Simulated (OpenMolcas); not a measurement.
Excited-state calculation, with input and output: C₂H₆AlF (part 1 of 4)

C₂H₆AlF, SMILES [CH3][Al]([CH3])[F], computed with RASSCF/ANO-S-VDZ (OpenMolcas 26.06).

The geometry comes from this level: PBE0-D4/def2-TZVP.

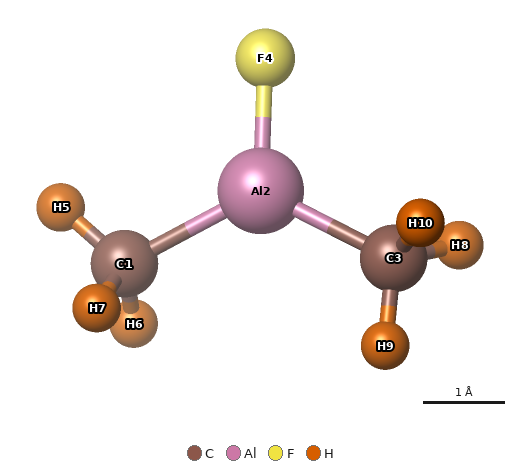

The structure as given in the input (ball-and-stick view, seen at a tilt; atoms are numbered from 1 in the order of the input). Sticks mark near contacts. Bond lengths as drawn: Al–C 1.94 Å, Al–F 1.66 Å and C–H 1.09 to 1.10 Å.

The input:
```
>>> EXPORT MOLCAS_PRINT=2

&GATEWAY
 Coord
 10
 angstrom
 C       -0.566700       1.412600      -0.858500
 Al      -0.288600      -0.445300      -0.364300
 C        0.794700      -1.093100       1.112200
 F       -1.047300      -1.600600      -1.281300
 H       -1.184400       1.517100      -1.752900
 H       -1.054000       1.963400      -0.046800
 H        0.387100       1.917300      -1.043800
 H        0.189400      -1.676700       1.813200
 H        1.269800      -0.283800       1.672000
 H        1.583200      -1.762300       0.753400
 Basis=ANO-S-VDZ
 Group=NoSym

&SEWARD

&RASSCF
 FileOrb=$CurrDir/step2.RasOrb
 Spin=1
 Nactel=6 2 2
 Inactive=17
 Ras1=2
 Ras2=2
 Ras3=4
 CIRoot=2 2 1
 OrbListing=Few
 OrbAppear=Compact
```

Launch command:
```bash
export MOLCAS_MEM=1860
pymolcas step12.input > step12.log
```

What the program printed:
```
--- Start Module: gateway ---

                                              &GATEWAY

                       available to each process: 1.9 GB of memory, 1 thread

++    Symmetry information:
      ---------------------

                    Character Table for C1

                             E
                    a        1  x, y, xy, Rz, z, xz, Ry, yz, Rx, I
--

++    Basis set information:
      ----------------------

      Basis set label: C.ANO-S...3S2P.

      Electronic valence basis set:
      ------------------
      Associated Effective Charge   6.000000 au
      Associated Actual Charge      6.000000 au
      Nuclear Model: Point charge

      Shell  nPrim  nBasis  Cartesian Spherical Contaminant
         s      10       3        X
         p       6       2        X

      Basis set label: AL.ANO-S...4S3P.

      Electronic valence basis set:
      ------------------
      Associated Effective Charge  13.000000 au
      Associated Actual Charge     13.000000 au
      Nuclear Model: Point charge

      Shell  nPrim  nBasis  Cartesian Spherical Contaminant
         s      13       4        X
         p      10       3        X

      Basis set label: C.ANO-S...3S2P.

      Electronic valence basis set:
      ------------------
      Associated Effective Charge   6.000000 au
      Associated Actual Charge      6.000000 au
      Nuclear Model: Point charge

      Shell  nPrim  nBasis  Cartesian Spherical Contaminant
         s      10       3        X
         p       6       2        X

      Basis set label: F.ANO-S...3S2P.

      Electronic valence basis set:
      ------------------
      Associated Effective Charge   9.000000 au
      Associated Actual Charge      9.000000 au
      Nuclear Model: Point charge

      Shell  nPrim  nBasis  Cartesian Spherical Contaminant
         s      10       3        X
         p       6       2        X

      Basis set label: H.ANO-S...2S.

      Electronic valence basis set:
      ------------------
      Associated Effective Charge   1.000000 au
      Associated Actual Charge      1.000000 au
      Nuclear Model: Point charge

      Shell  nPrim  nBasis  Cartesian Spherical Contaminant
         s       7       2        X
--

++    Molecular structure info:
      -------------------------

                    ************************************************
                    **** Cartesian Coordinates / bohr, angstrom ****
                    ************************************************

     Center  Label                x              y              z                     x              y              z
        1      C1              -1.070908       2.669427      -1.622330             -0.566700       1.412600      -0.858500
        2      AL2             -0.545375      -0.841495      -0.688427             -0.288600      -0.445300      -0.364300
        3      C3               1.501765      -2.065660       2.101753              0.794700      -1.093100       1.112200
        4      F4              -1.979110      -3.024696      -2.421306             -1.047300      -1.600600      -1.281300
        5      H5              -2.238192       2.866904      -3.312501             -1.184400       1.517100      -1.752900
        6      H6              -1.991771       3.710288      -0.088439             -1.054000       1.963400      -0.046800
        7      H7               0.731513       3.623172      -1.972496              0.387100       1.917300      -1.043800
        8      H8               0.357914      -3.168504       3.426451              0.189400      -1.676700       1.813200
        9      H9               2.399574      -0.536304       3.159622              1.269800      -0.283800       1.672000
       10      H10              2.991814      -3.330264       1.423720              1.583200      -1.762300       0.753400

                    ***************************************
                    *    InterNuclear Distances / bohr    *
                    ***************************************

               1 C1            2 AL2           3 C3            4 F4            5 H5            6 H6
    1 C1       0.000000
    2 AL2      3.670822        0.000000
    3 C3       6.550457        3.670759        0.000000
    4 F4       5.821188        3.134459        5.787427        0.000000
    5 H5       2.063547        4.848052        8.223844        5.964251        0.000000
    6 H6       2.069831        4.813604        7.096712        7.127583        3.341646        0.000000
    7 H7       2.069050        4.817938        7.039574        7.193264        3.344652        3.312633
    8 H8       7.849405        4.812809        2.068692        6.299098        9.411662        8.074234
    9 H9       6.722204        4.855240        2.064964        7.517428        8.659046        6.918625
   10 H10      7.860053        4.813195        2.068623        6.291875        9.390934        8.757404

               7 H7            8 H8            9 H9           10 H10
    7 H7       0.000000
    8 H8       8.684185        0.000000
    9 H9       6.813392        3.341863        0.000000
   10 H10      8.061856        3.312783        3.342203        0.000000

                    *******************************************
                    *    InterNuclear Distances / angstrom    *
                    *******************************************

               1 C1            2 AL2           3 C3            4 F4            5 H5            6 H6
    1 C1       0.000000
    2 AL2      1.942515        0.000000
    3 C3       3.466353        1.942482        0.000000
    4 F4       3.080440        1.658684        3.062574        0.000000
    5 H5       1.091982        2.565479        4.351871        3.156146        0.000000
    6 H6       1.095308        2.547249        3.755418        3.771754        1.768323        0.000000
    7 H7       1.094894        2.549543        3.725182        3.806512        1.769914        1.752970
    8 H8       4.153726        2.546829        1.094705        3.333339        4.980437        4.272701
    9 H9       3.557237        2.569282        1.092732        3.978052        4.582170        3.661178
   10 H10      4.159361        2.547033        1.094668        3.329517        4.969468        4.634219

               7 H7            8 H8            9 H9           10 H10
    7 H7       0.000000
    8 H8       4.595473        0.000000
    9 H9       3.605492        1.768438        0.000000
   10 H10      4.266150        1.753049        1.768617        0.000000

                    **************************************
                    *    Valence Bond Angles / degree    *
                    **************************************
                          Atom centers                 Phi
                      5 H5       1 C1       6 H6       107.89
                      5 H5       1 C1       7 H7       108.06
                      6 H6       1 C1       7 H7       106.33
                      8 H8       3 C3       9 H9       107.89
                      8 H8       3 C3      10 H10      106.40
                      9 H9       3 C3      10 H10      107.91
--

            Nuclear Potential Energy            153.32437467 au

--- Stop Module: gateway /rc=_RC_ALL_IS_WELL_ ---

--- Start Module: seward ---

                                              &SEWARD

                       available to each process: 1.9 GB of memory, 1 thread

               SEWARD will generate:
                  Multipole Moment integrals up to order  2
                  Kinetic Energy integrals
                  Nuclear Attraction integrals (point charge)
                  One-Electron Hamiltonian integrals
                  Velocity integrals
                  Orbital angular momentum around ( -0.5903  -0.9172  -0.7388 )
                  Velocity quadrupole around ( -0.5903  -0.9172  -0.7388 )
                  Two-Electron Repulsion integrals

                   Integrals are discarded if absolute value <: 1.00E-14
                   Integral cutoff threshold is set to       <: 1.00E-16

            Nuclear Potential Energy            153.32437467 au

      Basis set specifications :
      Symmetry species         a
      Basis functions           52

--- Stop Module: seward /rc=_RC_ALL_IS_WELL_ ---

--- Start Module: rasscf ---

                                              &RASSCF

                       available to each process: 1.9 GB of memory, 1 thread

      Header of the ONEINT file:
      --------------------------

      OrdInt status: non-squared

      Cartesian coordinates in angstrom:
      -----------------------------------------------------
      No.  Label        X            Y            Z
      -----------------------------------------------------
       1   C1        -0.56670000   1.41260000  -0.85850000
       2   AL2       -0.28860000  -0.44530000  -0.36430000
       3   C3         0.79470000  -1.09310000   1.11220000
       4   F4        -1.04730000  -1.60060000  -1.28130000
       5   H5        -1.18440000   1.51710000  -1.75290000
       6   H6        -1.05400000   1.96340000  -0.04680000
       7   H7         0.38710000   1.91730000  -1.04380000
       8   H8         0.18940000  -1.67670000   1.81320000
       9   H9         1.26980000  -0.28380000   1.67200000
      10   H10        1.58320000  -1.76230000   0.75340000
      -----------------------------------------------------
      Nuclear repulsion energy =  153.32437467

++    Wave function specifications:
      -----------------------------

      Number of closed shell electrons          34
      Number of electrons in active shells       6
      Max number of holes in RAS1 space          2
      Max nr of electrons in RAS3 space          2
      Number of inactive orbitals               17
      Number of active orbitals                  8
      Number of secondary orbitals              27
      Spin quantum number                      0.0
      State symmetry                             1
--

++    Orbital specifications:
      -----------------------

      Symmetry species                           1
                                                 a
      Frozen orbitals                            0
      Inactive orbitals                         17
      Active orbitals                            8
      RAS1 orbitals                              2
      RAS2 orbitals                              2
      RAS3 orbitals                              4
      Secondary orbitals                        27
      Deleted orbitals                           0
      Number of basis functions                 52
--

++    CI expansion specifications:
      ----------------------------

      Number of CSFs                           298
      Number of spin combinations              396
      Number of determinants                   768
      Number of root(s) required                 2
      Root chosen for geometry opt.              2
      CI roots used                              1     2
      weights                                0.500 0.500
      highest root included in the CI            2
      max. size of the explicit Hamiltonian    200
--

++    Optimization specifications:
      ----------------------------

      RASSCF algorithm: Conventional
      Maximum number of macro iterations       200
      Maximum number of SX iterations          100
      Threshold for RASSCF energy            1.000E-08
      Threshold for max MO rotation          1.000E-01
      Threshold for max BLB element          1.000E-04
      Level shift parameter                  5.000E-01
      Make Quasi-Newton update
--

      The MO-coefficients are taken from the file:
      step2.RasOrb
      Title: RASSCF average (pseudo-natural) orbitals

      Total molecular charge    0.00

      ************************************************************************************************************************
      *                                            Wave function control section                                             *
      ************************************************************************************************************************

                                         RASSCF iterations: Energy and convergence statistics
                                         ----------------------------------------------------

          iter iter root      energy       change     param      element    value   shift minimum  type update hh:mm:ss
 Nr of preliminary CI iterations:   4
 ###############################################################################
 ###    WARNING: Large orbital rotation.                                     ###
 ###############################################################################
      Molecular orbital  24 of symmetry 1 MO space 2  weight is    0.256216
 ###############################################################################
 ###    WARNING: Large orbital rotation.                                     ###
 ###############################################################################
      Molecular orbital  25 of symmetry 1 MO space 2  weight is    0.053727
        1   1   13    0  -420.54443828    0.00E+00   5.26E-01*  20  40 1 -7.90E-04*  0.24   0.00    SX    NO    0:00:00
        2   4   10    0  -420.55628461   -1.18E-02* -2.68E-01*  20  40 1  5.82E-03*  0.23   0.00    SX    NO    0:00:00
        3   3   12    0  -420.56085259   -4.57E-03* -8.29E-02   20  49 1  2.45E-03*  0.24   0.00    SX    NO    0:00:00
        4   3   11    0  -420.56150608   -6.53E-04* -3.18E-02   18  23 1  1.43E-03*  0.24   0.00    SX    NO    0:00:00
        5   3   10    0  -420.56164432   -1.38E-04* -2.44E-02   18  23 1  1.36E-03*  0.24   1.85    LS   YES    0:00:00
        6   3   10    0  -420.56168601   -4.17E-05*  6.65E-03   18  23 1  1.30E-03*  0.24   1.20    QN   YES    0:00:00
        7   3   10    0  -420.56169967   -1.37E-05*  7.30E-03   18  23 1  1.24E-03*  0.24   2.14    LS   YES    0:00:00
        8   3   10    0  -420.56170403   -4.36E-06* -4.10E-03   18  23 1  1.19E-03*  0.24   0.89    QN   YES    0:00:00
        9   4    9    0  -420.56171010   -6.07E-06* -5.98E-03   18  23 1  1.15E-03*  0.24   2.50    LS   YES    0:00:00
       10   4   10    0  -420.56171362   -3.52E-06* -2.32E-03   18  23 1  1.10E-03*  0.23   1.06    QN   YES    0:00:00
       11   4   10    0  -420.56171869   -5.06E-06* -9.33E-03   18  23 1  1.02E-03*  0.23   2.50    QN   YES    0:00:00
       12   5   10    0  -420.56173066   -1.20E-05* -1.34E-02   18  23 1  7.17E-04*  0.23   2.50    LS   YES    0:00:00
       13   5   10    0  -420.56172518    5.47E-06* -6.61E-03    9  52 1 -1.11E-03*  0.23   0.28    LS   YES    0:00:00
       14   4   10    0  -420.56173121   -6.03E-06* -2.37E-02   11  47 1 -1.05E-03*  0.23   1.45    QN   YES    0:00:00
       15   5   10    0  -420.56169090    4.03E-05* -1.34E-02   18  23 1  1.23E-03*  0.24   0.15    LS   YES    0:00:00
       16   4   10    0  -420.56172876   -3.79E-05* -3.13E-02   11  47 1  1.57E-03*  0.23   1.57    QN   YES    0:00:00
       17   5   11    0  -420.56167259    5.62E-05* -1.66E-02    9  52 1 -1.70E-03*  0.23   0.20    LS   YES    0:00:00
       18   4   10    0  -420.56172806   -5.55E-05* -4.97E-02   11  47 1 -2.49E-03*  0.23   1.55    QN   YES    0:00:00
       19   5   11    0  -420.56149038    2.38E-04* -2.71E-02   18  23 1  1.84E-03*  0.24   0.14    LS   YES    0:00:00
       20   4   10    0  -420.56170349   -2.13E-04* -6.56E-02   11  47 1  4.06E-03*  0.24   1.61    QN   YES    0:00:00
       21   5   11    0  -420.56139007    3.13E-04* -3.26E-02    9  52 1 -2.92E-03*  0.23   0.20    LS   YES    0:00:00
       22   4   11    0  -420.56169342   -3.03E-04* -8.43E-02   11  47 1 -5.43E-03*  0.23   1.57    QN   YES    0:00:00
       23   5   11    0  -420.56099762    6.96E-04* -4.16E-02   11  47 1  4.44E-03*  0.24   0.17    LS   YES    0:00:00
       24   4   10    0  -420.56162701   -6.29E-04* -1.01E-01*  11  47 1  7.32E-03*  0.24   1.58    QN   YES    0:00:00
       25   5   12    0  -420.56080490    8.22E-04* -4.62E-02   11  47 1 -5.99E-03*  0.23   0.22    LS   YES    0:00:00
       26   4   11    0  -420.56160057   -7.96E-04* -1.10E-01*  11  47 1 -8.84E-03*  0.23   1.58    QN   YES    0:00:00
       27   5   11    0  -420.56046443    1.14E-03* -5.01E-02   11  47 1  6.93E-03*  0.24   0.21    LS   YES    0:00:00
       28   4   11    0  -420.56153874   -1.07E-03* -1.19E-01*  11  47 1  9.73E-03*  0.24   1.54    QN   YES    0:00:00
       29   5   12    0  -420.56029279    1.25E-03* -5.24E-02   11  47 1 -8.83E-03*  0.23   0.23    LS   YES    0:00:00
       30   4   11    0  -420.56150912   -1.22E-03* -1.16E-01*  11  47 1 -1.10E-02*  0.23   1.58    QN   YES    0:00:00
       31   5   12    0  -420.56029607    1.21E-03* -5.07E-02   11  47 1  8.26E-03*  0.24   0.24    LS   YES    0:00:00
       32   4   11    0  -420.56151935   -1.22E-03* -1.15E-01*  11  47 1  1.03E-02*  0.24   1.52    QN   YES    0:00:00
       33   5   12    0  -420.56026028    1.26E-03* -5.04E-02   11  47 1 -9.98E-03*  0.23   0.23    LS   YES    0:00:00
       34   4   11    0  -420.56150925   -1.25E-03* -1.03E-01*  11  47 1 -1.10E-02*  0.23   1.57    QN   YES    0:00:00
       35   5   11    0  -420.56052848    9.81E-04* -4.51E-02   11  47 1  8.42E-03*  0.24   0.25    LS   YES    0:00:00
       36   4   11    0  -420.56156988   -1.04E-03* -9.31E-02   11  47 1  9.16E-03*  0.24   1.50    QN   YES    0:00:00
       37   4   12    0  -420.56068641    8.83E-04* -4.20E-02   11  47 1 -9.09E-03*  0.23   0.24    LS   YES    0:00:00
       38   4   11    0  -420.56159389   -9.07E-04* -7.78E-02   11  47 1 -8.99E-03*  0.23   1.55    QN   YES    0:00:00
       39   4   11    0  -420.56095948    6.34E-04* -3.53E-02   11  47 1  7.54E-03*  0.24   0.25    LS   YES    0:00:00
       40   4   10    0  -420.56164360   -6.84E-04* -6.47E-02   11  47 1  7.09E-03*  0.24   1.49    QN   YES    0:00:00
       41   4   11    0  -420.56120918    4.34E-04* -3.01E-02   11  47 1 -6.83E-03*  0.23   0.25    LS   YES    0:00:00
       42   4   11    0  -420.56168066   -4.71E-04* -4.97E-02   11  47 1 -6.13E-03*  0.23   1.52    QN   YES    0:00:00
```

The OpenMolcas run behind this (10 atoms in its input) needed 26 s of wall time on one thread of Intel Xeon 6975P-C (Granite Rapids). The host was shared with other jobs, which can slow a run.
